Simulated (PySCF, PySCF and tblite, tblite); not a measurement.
# C4H6F4: conformers and averaged spectra

Which conformers does C4H6F4 (`FCCCC(F)(F)F`) populate, and what do their averaged NMR parameters look like?

Computed with tblite 0.8.0 (tight binding) and PySCF 2.14.0 (DFT, with response routines of our own); each step states its level. Atoms count from 0 throughout.

## 1. The molecule as given

14 atoms, charge 0, multiplicity 1; geometry from: MMFF94s geometry.

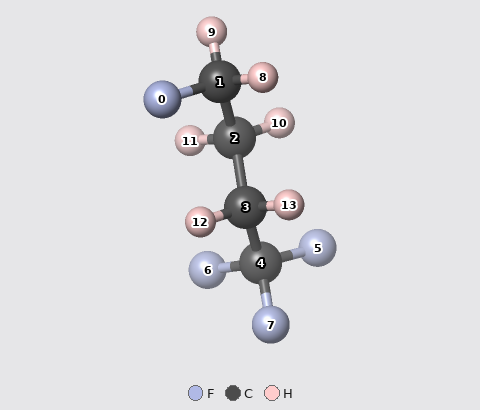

The starting geometry (fluorine light blue, carbon dark grey, hydrogen pink), atoms numbered.

## 2. GFN2-xTB relaxation, conformer 1

The job: settings as JSON, then the geometry in Å.

```
{"job": {"xc": "GFN2-xTB", "basis": "xTB", "kind": "relax"}, "charge": 0, "multiplicity": 1}
F     -2.161400    -1.137400    -0.544600
C     -1.952700     0.061700     0.060700
C     -0.526800     0.512800    -0.241000
C      0.499700    -0.479400     0.252700
C      1.909000    -0.031900    -0.030400
F      2.168600     1.152300     0.555400
F      2.111500     0.120900    -1.367600
F      2.815700    -0.923500     0.423000
H     -2.095600    -0.082000     1.146200
H     -2.689100     0.771700    -0.300100
H     -0.366800     1.497100     0.207300
H     -0.434200     0.623400    -1.328200
H      0.328700    -1.462900    -0.195800
H      0.392800    -0.623300     1.340400
```

The run is started by

```sh
$ OMP_NUM_THREADS=1 python ens_run.py task.json out
```

The driver reads the study from task.json and runs its stages one after another.

The program printed:

```text
step      E/eV     max force
  0    -831.89904    1.047
  1    -831.93410    0.353
  2    -831.94270    0.229
  3    -831.94794    0.124
  4    -831.94874    0.096
  5    -831.94945    0.085
  6    -831.94994    0.077
  7    -831.95036    0.052
  8    -831.95057    0.031
  9    -831.95057    0.031
 10    -831.95066    0.027
 11    -831.95083    0.021
 12    -831.95088    0.022
 13    -831.95101    0.022
 14    -831.95107    0.021
 15    -831.95113    0.019
 16    -831.95118    0.015
 17    -831.95123    0.014
 18    -831.95125    0.012
 19    -831.95127    0.010
 20    -831.95128    0.009
 21    -831.95129    0.008
 22    -831.95131    0.008
 23    -831.95132    0.008
 24    -831.95133    0.010
 25    -831.95134    0.011
 26    -831.95136    0.010
 27    -831.95137    0.010
 28    -831.95139    0.010
 29    -831.95140    0.010
 30    -831.95141    0.009
 31    -831.95142    0.011
 32    -831.95143    0.012
 33    -831.95145    0.009
 34    -831.95146    0.010
 35    -831.95147    0.009
 36    -831.95148    0.008
 37    -831.95149    0.007
 38    -831.95149    0.005
 39    -831.95150    0.005
 40    -831.95150    0.004
```

Relaxing gained 0.052 eV and moved the atoms by 0.03 Å on average (rms).

**GFN2-xTB relaxation, conformer 2**

The job: settings as JSON, then the geometry in Å.

```
{"job": {"xc": "GFN2-xTB", "basis": "xTB", "kind": "relax"}, "charge": 0, "multiplicity": 1}
F      1.450700    -0.422000     1.677300
C      1.566500     0.208400     0.468000
C      0.718800    -0.523400    -0.539100
C     -0.760100    -0.641000    -0.139700
C     -1.489000     0.672300    -0.027900
F     -1.003600     1.453000     0.946200
F     -2.799800     0.478300     0.211600
F     -1.386300     1.366600    -1.189900
H      2.630900     0.159000     0.190700
H      1.287300     1.251800     0.602300
H      1.105200    -1.535200    -0.673000
H      0.784300    -0.020600    -1.511400
H     -0.838800    -1.172700     0.837800
H     -1.266700    -1.274900    -0.875000
```

The program printed:

```text
step      E/eV     max force
  0    -831.85237    1.241
  1    -831.88622    0.351
  2    -831.89447    0.197
  3    -831.89879    0.130
  4    -831.90009    0.088
  5    -831.90135    0.090
  6    -831.90238    0.089
  7    -831.90344    0.112
  8    -831.90430    0.099
  9    -831.90501    0.066
 10    -831.90562    0.073
 11    -831.90627    0.095
 12    -831.90702    0.091
 13    -831.90791    0.074
 14    -831.90893    0.084
 15    -831.91005    0.101
 16    -831.91126    0.102
 17    -831.91252    0.100
 18    -831.91379    0.108
 19    -831.91503    0.098
 20    -831.91624    0.096
 21    -831.91740    0.069
 22    -831.91838    0.070
 23    -831.91916    0.066
 24    -831.91982    0.073
 25    -831.92030    0.050
 26    -831.92059    0.047
 27    -831.92083    0.038
 28    -831.92083    0.038
 29    -831.92094    0.034
 30    -831.92122    0.031
 31    -831.92133    0.038
 32    -831.92164    0.044
 33    -831.92185    0.042
 34    -831.92209    0.040
 35    -831.92230    0.048
 36    -831.92259    0.054
 37    -831.92293    0.052
 38    -831.92328    0.047
 39    -831.92358    0.050
 40    -831.92383    0.042
 41    -831.92407    0.031
 42    -831.92428    0.031
 43    -831.92446    0.031
 44    -831.92464    0.032
 45    -831.92485    0.032
 46    -831.92508    0.040
 47    -831.92530    0.035
 48    -831.92547    0.031
 49    -831.92561    0.032
 50    -831.92575    0.030
 51    -831.92589    0.031
 52    -831.92600    0.032
 53    -831.92613    0.036
 54    -831.92632    0.042
 55    -831.92654    0.039
 56    -831.92674    0.033
 57    -831.92686    0.027
 58    -831.92695    0.021
 59    -831.92704    0.022
 60    -831.92715    0.030
 61    -831.92726    0.031
 62    -831.92736    0.028
 63    -831.92749    0.030
 64    -831.92765    0.032
 65    -831.92783    0.034
 66    -831.92801    0.034
 67    -831.92819    0.036
 68    -831.92844    0.042
 69    -831.92875    0.050
 70    -831.92898    0.042
 71    -831.92917    0.031
 72    -831.92926    0.025
 73    -831.92937    0.022
 74    -831.92945    0.024
 75    -831.92955    0.020
 76    -831.92960    0.016
 77    -831.92963    0.016
 78    -831.92967    0.021
 79    -831.92973    0.024
 80    -831.92980    0.021
 81    -831.92988    0.020
 82    -831.92996    0.022
 83    -831.93004    0.022
 84    -831.93013    0.026
 85    -831.93021    0.023
 86    -831.93027    0.018
 87    -831.93032    0.015
 88    -831.93034    0.015
 89    -831.93037    0.013
 90    -831.93041    0.014
 91    -831.93046    0.016
 92    -831.93052    0.026
 93    -831.93059    0.021
 94    -831.93065    0.023
 95    -831.93071    0.018
 96    -831.93076    0.017
 97    -831.93082    0.019
 98    -831.93089    0.023
 99    -831.93098    0.028
100    -831.93106    0.023
101    -831.93111    0.013
102    -831.93114    0.013
103    -831.93115    0.010
104    -831.93116    0.011
105    -831.93118    0.008
106    -831.93119    0.005
107    -831.93119    0.003
```

Relaxing gained 0.079 eV and moved the atoms by 0.24 Å on average (rms).

**GFN2-xTB relaxation, conformer 3**

The job: settings as JSON, then the geometry in Å.

```
{"job": {"xc": "GFN2-xTB", "basis": "xTB", "kind": "relax"}, "charge": 0, "multiplicity": 1}
F      2.826700     0.211000     0.288500
C      1.585000    -0.329000     0.071000
C      0.551500     0.669700     0.527900
C     -0.889700     0.146500     0.512200
C     -1.377600    -0.310600    -0.832500
F     -2.683800    -0.662000    -0.785900
F     -0.683900    -1.377500    -1.283900
F     -1.246400     0.679000    -1.750000
H      1.537100    -1.262600     0.661000
H      1.508700    -0.566800    -0.979700
H      0.609400     1.562400    -0.112900
H      0.787300     1.009800     1.539100
H     -1.560100     0.928300     0.901400
H     -0.964900    -0.698600     1.221600
```

The program printed:

```text
step      E/eV     max force
  0    -831.83589    1.304
  1    -831.87914    0.402
  2    -831.89016    0.290
  3    -831.89563    0.129
  4    -831.89667    0.074
  5    -831.89754    0.071
  6    -831.89814    0.072
  7    -831.89888    0.089
  8    -831.89952    0.078
  9    -831.90008    0.057
 10    -831.90049    0.053
 11    -831.90087    0.057
 12    -831.90127    0.066
 13    -831.90176    0.064
 14    -831.90237    0.084
 15    -831.90303    0.090
 16    -831.90363    0.073
 17    -831.90412    0.064
 18    -831.90453    0.049
 19    -831.90489    0.063
 20    -831.90520    0.049
 21    -831.90543    0.034
 22    -831.90543    0.034
 23    -831.90553    0.029
 24    -831.90570    0.022
 25    -831.90573    0.018
 26    -831.90584    0.018
 27    -831.90588    0.016
 28    -831.90592    0.015
 29    -831.90595    0.013
 30    -831.90598    0.010
 31    -831.90599    0.009
 32    -831.90601    0.009
 33    -831.90602    0.009
 34    -831.90603    0.009
 35    -831.90604    0.009
 36    -831.90605    0.008
 37    -831.90606    0.007
 38    -831.90606    0.005
 39    -831.90607    0.007
 40    -831.90607    0.008
 41    -831.90608    0.007
 42    -831.90608    0.006
 43    -831.90609    0.005
 44    -831.90609    0.004
```

The energy fell by 0.070 eV, and the atoms moved 0.06 Å (root mean square).

## 3. GFN2-xTB relaxation, conformer 4

The job: settings as JSON, then the geometry in Å.

```
{"job": {"xc": "GFN2-xTB", "basis": "xTB", "kind": "relax"}, "charge": 0, "multiplicity": 1}
F      2.944900    -0.327600     0.367500
C      1.896500    -0.028500    -0.472700
C      0.616200    -0.154300     0.323400
C     -0.607600     0.170700    -0.556700
C     -1.899200     0.044500     0.238800
F     -2.073500    -1.202900     0.710600
F     -2.953700     0.332400    -0.565400
F     -1.916300     0.910300     1.275400
H      1.937000    -0.740600    -1.298200
H      2.046800     0.980000    -0.840200
H      0.644200     0.525800     1.179000
H      0.526300    -1.166500     0.734900
H     -0.644700    -0.521400    -1.392300
H     -0.517600     1.177700    -0.954900
```

The program printed:

```text
step      E/eV     max force
  0    -831.85849    0.713
  1    -831.88942    0.400
  2    -831.90175    0.181
  3    -831.90447    0.121
  4    -831.90578    0.089
  5    -831.90646    0.080
  6    -831.90706    0.062
  7    -831.90742    0.040
  8    -831.90742    0.040
  9    -831.90754    0.029
 10    -831.90766    0.019
 11    -831.90769    0.018
 12    -831.90774    0.015
 13    -831.90776    0.013
 14    -831.90778    0.009
 15    -831.90780    0.009
 16    -831.90780    0.007
 17    -831.90781    0.007
 18    -831.90781    0.008
 19    -831.90782    0.009
 20    -831.90782    0.008
 21    -831.90783    0.007
 22    -831.90783    0.006
 23    -831.90784    0.006
 24    -831.90784    0.004
```

Gain 0.049 eV; displacement 0.02 Å root mean square.

## 4. Shieldings, conformer 1: PBE0/pcSseg-1

The job: settings as JSON, then the geometry in Å.

```
{"job": {"xc": "PBE0", "basis": "pcSseg-1", "kind": "nmr", "pop": true}, "charge": 0, "multiplicity": 1}
F     -2.220148    -1.128889    -0.562546
C     -1.952688     0.062300     0.065509
C     -0.534110     0.515097    -0.248686
C      0.492447    -0.490752     0.275223
C      1.902652    -0.033654    -0.032666
F      2.190579     1.146823     0.540955
F      2.120752     0.121960    -1.346262
F      2.823038    -0.904012     0.408238
H     -2.095481    -0.110428     1.137087
H     -2.688503     0.784051    -0.300737
H     -0.371587     1.491713     0.209255
H     -0.423047     0.614348    -1.330309
H      0.343072    -1.464441    -0.195488
H      0.412345    -0.604590     1.358261
```

The program printed:

```text
coarse grid: 12408 points
cycle   1  E = -554.5939315277  dE =  1.059e+00  |g| = 9.494e-01  |ddm| = 3.130e+00
cycle   2  E = -554.4621190937  dE =  1.318e-01  |g| = 1.371e+00  |ddm| = 1.150e+00
cycle   3  E = -554.7425240268  dE = -2.804e-01  |g| = 6.111e-02  |ddm| = 6.919e-01
cycle   4  E = -554.7430330198  dE = -5.090e-04  |g| = 3.619e-02  |ddm| = 6.439e-02
cycle   5  E = -554.7433239119  dE = -2.909e-04  |g| = 4.769e-03  |ddm| = 2.897e-02
cycle   6  E = -554.7433284515  dE = -4.540e-06  |g| = 1.015e-03  |ddm| = 3.895e-03
final grid: 123480 points
cycle   7  E = -554.8174340652  dE = -5.578e-05  |g| = 8.752e-03  |ddm| = 2.294e-02
cycle   8  E = -554.8174236059  dE =  1.046e-05  |g| = 1.196e-02  |ddm| = 1.341e-02
cycle   9  E = -554.8174501771  dE = -2.657e-05  |g| = 8.844e-04  |ddm| = 7.209e-03
cycle  10  E = -554.8174503076  dE = -1.305e-07  |g| = 2.569e-04  |ddm| = 8.079e-04
cycle  11  E = -554.8174503181  dE = -1.042e-08  |g| = 6.298e-05  |ddm| = 1.904e-04
cycle  12  E = -554.8174503187  dE = -6.216e-10  |g| = 1.756e-05  |ddm| = 4.855e-05
converged SCF energy = -554.8174503187

GIAO shielding tensors (ppm)
atom      isotropic    diamagn.    paramagn.     s11        s22        s33       span
  0 F      424.123     473.465     -49.342    376.767    434.023    461.580     84.813
  1 C      101.425     240.035    -138.610     65.203     86.245    152.828     87.625
  2 C      158.102     249.696     -91.594    147.106    156.912    170.288     23.183
  3 C      150.903     251.152    -100.249    130.367    149.079    173.265     42.897
  4 C       50.823     242.327    -191.503     46.126     48.808     57.536     11.410
  5 F      260.241     474.195    -213.954    168.358    266.793    345.573    177.214
  6 F      261.163     474.023    -212.860    171.180    268.587    343.724    172.543
  7 F      250.850     470.647    -219.797    160.393    249.893    342.262    181.869
  8 H       27.146      28.370      -1.224     22.644     27.502     31.290      8.646
  9 H       26.651      27.319      -0.668     21.901     26.884     31.167      9.266
 10 H       30.147      31.293      -1.146     25.132     30.144     35.166     10.034
 11 H       29.470      30.988      -1.517     24.729     29.693     33.989      9.260
 12 H       29.070      30.560      -1.490     24.315     29.979     32.914      8.599
 13 H       29.801      30.918      -1.117     25.595     29.462     34.345      8.750
```

Wall time 29 s (1 thread of Arm Neoverse N1, shared host); peak memory 0.8 GiB.

In short: HOMO -9.74 eV, LUMO 1.37 eV; dipole 2.34 D.

## 5. Shieldings, conformer 2: PBE0/pcSseg-1

The job: settings as JSON, then the geometry in Å.

```
{"job": {"xc": "PBE0", "basis": "pcSseg-1", "kind": "nmr", "pop": false}, "charge": 0, "multiplicity": 1}
F      1.693068    -0.766423     1.591602
C      1.615353     0.114223     0.538498
C      0.705352    -0.460110    -0.541105
C     -0.743195    -0.618622    -0.066919
C     -1.530631     0.674258    -0.146734
F     -1.063744     1.640476     0.658132
F     -2.816445     0.490797     0.189759
F     -1.532333     1.190946    -1.387185
H      2.634227     0.245015     0.161673
H      1.242923     1.057935     0.944947
H      1.086147    -1.444475    -0.817663
H      0.748064     0.184364    -1.419844
H     -0.767929    -0.969822     0.966601
H     -1.271534    -1.339034    -0.693928
```

The program printed:

```text
coarse grid: 12408 points
cycle   1  E = -554.5940168103  dE =  1.054e+00  |g| = 9.500e-01  |ddm| = 3.102e+00
cycle   2  E = -554.4588993667  dE =  1.351e-01  |g| = 1.378e+00  |ddm| = 1.141e+00
cycle   3  E = -554.7425636356  dE = -2.837e-01  |g| = 6.195e-02  |ddm| = 6.863e-01
cycle   4  E = -554.7431029172  dE = -5.393e-04  |g| = 3.642e-02  |ddm| = 6.562e-02
cycle   5  E = -554.7434002866  dE = -2.974e-04  |g| = 5.070e-03  |ddm| = 2.932e-02
cycle   6  E = -554.7434051991  dE = -4.912e-06  |g| = 1.541e-03  |ddm| = 4.207e-03
final grid: 123480 points
cycle   7  E = -554.8165311172  dE = -5.446e-05  |g| = 8.477e-03  |ddm| = 2.409e-02
cycle   8  E = -554.8165204867  dE =  1.063e-05  |g| = 1.179e-02  |ddm| = 1.293e-02
cycle   9  E = -554.8165460683  dE = -2.558e-05  |g| = 8.400e-04  |ddm| = 7.095e-03
cycle  10  E = -554.8165461869  dE = -1.186e-07  |g| = 2.616e-04  |ddm| = 7.584e-04
cycle  11  E = -554.8165461982  dE = -1.130e-08  |g| = 6.100e-05  |ddm| = 1.900e-04
cycle  12  E = -554.8165461988  dE = -5.653e-10  |g| = 1.923e-05  |ddm| = 4.579e-05
converged SCF energy = -554.8165461988

GIAO shielding tensors (ppm)
atom      isotropic    diamagn.    paramagn.     s11        s22        s33       span
  0 F      426.225     473.278     -47.053    378.855    432.931    466.889     88.034
  1 C      103.312     242.153    -138.841     68.891     84.879    156.164     87.273
  2 C      158.594     248.961     -90.367    149.096    156.990    169.696     20.600
  3 C      155.055     250.981     -95.927    141.099    148.763    175.303     34.205
  4 C       50.304     241.594    -191.289     45.711     47.314     57.887     12.176
  5 F      257.272     475.538    -218.266    172.731    258.797    340.286    167.555
  6 F      246.749     470.649    -223.900    156.294    243.988    339.965    183.671
  7 F      260.032     474.131    -214.099    167.817    264.823    347.456    179.639
  8 H       26.902      27.849      -0.947     22.272     27.122     31.313      9.041
  9 H       26.693      29.324      -2.631     22.502     27.776     29.799      7.297
 10 H       29.683      30.033      -0.350     24.880     28.030     36.138     11.257
 11 H       29.928      30.974      -1.046     24.941     30.052     34.790      9.849
 12 H       29.116      30.383      -1.267     24.873     29.325     33.149      8.276
 13 H       29.611      29.709      -0.098     24.661     28.937     35.235     10.574
```

Wall time 27 s (1 thread of Arm Neoverse N1, shared host); peak memory 0.82 GiB.

Key values: HOMO -9.59 eV, LUMO 1.38 eV; dipole 1.97 D.

## 6. Shieldings, conformer 3: PBE0/pcSseg-1

The job: settings as JSON, then the geometry in Å.

```
{"job": {"xc": "PBE0", "basis": "pcSseg-1", "kind": "nmr", "pop": false}, "charge": 0, "multiplicity": 1}
F      2.841636     0.192995     0.341049
C      1.594563    -0.320218     0.087240
C      0.539837     0.699832     0.508375
C     -0.872964     0.119626     0.548224
C     -1.379367    -0.298052    -0.819969
F     -2.691407    -0.580074    -0.792442
F     -0.770843    -1.398461    -1.291177
F     -1.212959     0.654493    -1.747120
H      1.512018    -1.246479     0.666080
H      1.559323    -0.543893    -0.982597
H      0.573117     1.554744    -0.169728
H      0.795554     1.054213     1.508780
H     -1.569685     0.870077     0.926693
H     -0.919502    -0.759276     1.194425
```

The program printed:

```text
coarse grid: 12408 points
cycle   1  E = -554.5920540538  dE =  1.060e+00  |g| = 9.522e-01  |ddm| = 3.104e+00
cycle   2  E = -554.4544382071  dE =  1.376e-01  |g| = 1.386e+00  |ddm| = 1.203e+00
cycle   3  E = -554.7413647393  dE = -2.869e-01  |g| = 6.563e-02  |ddm| = 7.247e-01
cycle   4  E = -554.7419938768  dE = -6.291e-04  |g| = 3.751e-02  |ddm| = 6.877e-02
cycle   5  E = -554.7423109103  dE = -3.170e-04  |g| = 5.122e-03  |ddm| = 3.051e-02
cycle   6  E = -554.7423155644  dE = -4.654e-06  |g| = 2.114e-03  |ddm| = 4.606e-03
final grid: 123480 points
cycle   7  E = -554.8146586102  dE = -5.358e-05  |g| = 9.277e-03  |ddm| = 2.759e-02
cycle   8  E = -554.8146448927  dE =  1.372e-05  |g| = 1.310e-02  |ddm| = 1.474e-02
cycle   9  E = -554.8146759359  dE = -3.104e-05  |g| = 8.672e-04  |ddm| = 8.198e-03
cycle  10  E = -554.8146760663  dE = -1.304e-07  |g| = 2.545e-04  |ddm| = 8.237e-04
cycle  11  E = -554.8146760776  dE = -1.128e-08  |g| = 5.995e-05  |ddm| = 1.921e-04
cycle  12  E = -554.8146760782  dE = -5.707e-10  |g| = 1.889e-05  |ddm| = 4.277e-05
converged SCF energy = -554.8146760782

GIAO shielding tensors (ppm)
atom      isotropic    diamagn.    paramagn.     s11        s22        s33       span
  0 F      412.798     469.113     -56.315    382.460    399.288    456.646     74.185
  1 C      100.731     243.791    -143.060     61.097     80.560    160.535     99.439
  2 C      159.130     248.379     -89.249    142.123    161.770    173.496     31.373
  3 C      152.274     251.398     -99.124    137.993    148.333    170.497     32.504
  4 C       51.257     241.617    -190.360     46.818     49.526     57.426     10.608
  5 F      248.089     470.538    -222.449    159.198    244.159    340.911    181.713
  6 F      250.316     475.624    -225.309    161.859    249.620    339.468    177.608
  7 F      262.981     474.735    -211.755    171.698    275.757    341.488    169.790
  8 H       27.131      29.438      -2.307     22.295     28.924     30.175      7.880
  9 H       26.589      29.523      -2.934     21.196     27.548     31.021      9.825
 10 H       29.334      30.594      -1.260     25.621     28.870     33.510      7.889
 11 H       29.844      29.952      -0.108     25.231     28.541     35.761     10.530
 12 H       29.380      29.559      -0.179     24.642     28.666     34.831     10.190
 13 H       29.701      30.544      -0.843     25.852     28.887     34.364      8.512
```

Run time: 28 s. Hardware: 1 thread of Arm Neoverse N1, shared host; peak memory 0.84 GiB.

Key values: HOMO -9.57 eV, LUMO 1.22 eV; dipole 1.90 D.

(Part 1 of 4 ends here.)
